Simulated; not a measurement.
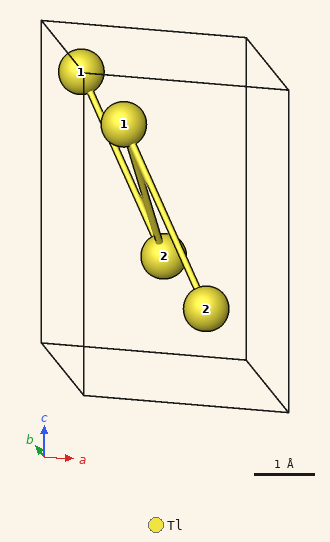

**Figure 1.** The structure (ball-and-stick view of the cell of the calculation, repeated 1 × 2 × 1, seen slightly off an axis; atoms are numbered from 1 in the order of the input).

## Run report: Tl, single-point calculation

- system: Tl (P6₃/mmc, 2 atoms in the cell)
- method: DFT, PBE, plane waves, PAW, no spin polarisation

The run did not end well. Figures and captions count atoms from 1; the log counts them from 0 in places.

### Input file
```yaml
crystal:
  lattice:
    - [3.612429659, 0.0, 0.0]
    - [-1.8062148295, 3.1284558541, 0.0]
    - [0.0, 0.0, 5.5652678597]
  atoms:
    - { symbol: Tl, position: [0.3333333333, 0.6666666667, 0.75] }
    - { symbol: Tl, position: [0.6666666667, 0.3333333333, 0.25] }
basis:
  ecutwfc: 420
kpoints:
  mp_grid: { grid: [15, 15, 8] }
hamiltonian:
  xc: pbe
scf:
  occupations: { method: gaussian, width: 0.1 }
  max_iter: 3
output:
  forces: true
  eigenvalues: true
  stress: true
```

Run on 2 threads of Arm Neoverse V1, 24 GiB of memory available, shared host.

Command:
```bash
dft run input.yaml --threads 2 --pin off --max-ram 5632MiB --backend cpu --events-out ev --progress --plain --runs-dir out
```

### Output
```
Engine: dft, aarch64-unknown-linux-gnu
Pseudopotentials: kind: paw
Pseudopotential: Tl, paw, valence charge 13, recommended cutoff 420 eV (normal), Tl.paw
Functional definition: PBE
  parameter kappa = 0.804
  parameter beta = 0.06672455060314922
  exchange = pbe_x(kappa = kappa, mu = beta*pi^2/3)
  correlation = pbe_c(beta = beta)
Crystal: 2 atoms, lattice volume = 62.895 Å³
Basis set: ecut = 420 eV, 1219 PW (Γ), exchange–correlation on 50×50×80 points (8 copies of the dense FFT grid, shifted against one another)
Bands: 17, of which v1, the nominal top of the filled ones, is band 13 counted from 1 (12 counted from 0)
Symmetry: 24 space group operations
Space group: P63/mmc (ITA 194), of the structure as read, at distance tolerance 4.0e-5 Å
k-points: 135 of 1800
Non-local potential: Tl, projectors of the file, l = 0: 2, l = 1: 2, l = 2: 2, l = 3: 1
PAW form: soft (Blöchl's): semilocal exchange-correlation on the pseudo side does not see the compensation charge
PAW one-centre angular grid: Tl, 590 points (default); XC on 64 Gauss nodes
Initial density: superposition of atomic densities (neutral atoms: chi_scale 0, normalization atom), corrected by the library's trained network
Initial wavefunctions: pseudopotential atomic-orbital guess
Functional: x = pbe(κ = 0.804, μ = 0.2195149727645171), c = pbe(β = 0.06672455060314922)
SCF iter   1: F=—  HF=-22888.305081 eV  |F-HF|=—  |Δ(HF+E_count)|=         —  Δρ=5.26e-4  dr2=1.46e-4  ethr=1.77e-3  ⟨swp⟩=4.0  Hψ=22896  notcnv=0
preconditioner: auto → Kerker (q_TF=auto, 2.355 Å⁻¹)  [metal: Δε(μ)=0.070 eV  Ē_g=13.383 eV  σ=0.100 eV  W_gap=0.36  n_scr=22 (ndim 8)  ℏωp=23.9 eV  f_vac=0.000  D(μ)=0.70/eV (n_scr^D=2)]
SCF iter   2: F=—  HF=-22888.305174 eV  |F-HF|=—  |Δ(HF+E_count)|=   9.32e-5  Δρ=3.31e-4  dr2=6.42e-5  ethr=5.63e-7  ⟨swp⟩=1.3  Hψ=5694  notcnv=0
SCF iter   3: F=—  HF=-22888.305231 eV  |F-HF|=—  |Δ(HF+E_count)|=   5.69e-5  Δρ=6.26e-5  dr2=4.49e-6  ethr=2.47e-7  ⟨swp⟩=2.0  Hψ=8050  notcnv=0
Error: did not converge after 3 iterations: dr2 = 4.49e-6 (threshold 1.00e-7), under the density mixer `msr1`, which `scf.mixing.algorithm: auto` chose by the deck's other keys (type `scf.mixing.algorithm: msr1` to keep it); raise `scf.max_iter`, which need not help a stalled SCF, or adjust the mixing (`scf.mixing`) or, under a smearing, its width (`scf.occupations.width`, in either direction: another width is another result); this SCF holds its density and magnetisation to the symmetry operations that it keeps, and cannot end on a state that breaks one of them: if the state sought breaks one, re-run with `crystal.symmetry.detect: false`, without `crystal.symmetry.time_reversal: true`, on a non-collinear deck whose state breaks time reversal, with `crystal.symmetry.time_reversal: false` beside it (there exact exchange or a DFT+U term alone can polarise the run; a magnetic state wants starting moments), where the deck allows it (that run may end on another state, and need not converge either); this run sums exchange and correlation on more points than the dense box has (`basis.xc_grid`), where a deck that converges on the dense box may not converge: try another level (where the key is left out runs that use forces, runs that use the stress, dielectric runs by a finite field, finite-displacement phonons, runs of phonons.displacement_patterns under a GGA or a meta-GGA, phonons by method: dfpt, dielectric runs by the response, runs on support functions, runs on PAW files under a meta-GGA or a hybrid on one, runs at kind: all_electron or under a hybrid on a GGA, runs under a text's formulas of a gradient, and runs on PAW files that evaluate rPW86 or Becke's exchange or LYP's correlation can take a finer level, which can go by the root key accuracy; a number is taken as typed), or, where it is served, `1`, the dense box, on which forces and the stress change with where the atoms sit on the grid; a lower level also moves a field's Born charges, by the response (dielectric, § Limitations, in the input reference) or by a finite field; under a meta-GGA, try another mixer (`scf.mixing.algorithm: anderson` or `broyden`); mind that the stability of the state on which such a run converges can go unchecked at the default of `scf.lower_state_search`; see `basis.xc_grid`, Limitations — the other mixer that `auto` picks from is left to try (`scf.mixing.algorithm: broyden`); it can need more iterations, either can converge an SCF that the other leaves open, and the two can end on different states; the input reference at `scf.mixing.algorithm` says more, and from which start to try it
```

### Outcome

| quantity | value |
| --- | --- |
| outcome | not converged |
| space group (tolerance 0.01 Å) | P6₃/mmc (194) |
| wall time | 2.6 s (CPU time 5.1 s) |
| peak memory | 0.36 GiB |

### Diagnosis

This input holds a deliberate fault: too few SCF iterations. The cap is below what the field needs. The run did not converge: “did not converge after 3 iterations: dr2 = 4.49e-6 (threshold 1.00e-7), under the density mixer `msr1`, which `scf.mixing.algorithm: auto` chose by the deck's other keys (type `scf.mixing.algorithm: msr1` to keep it) …” Its last values are not results.
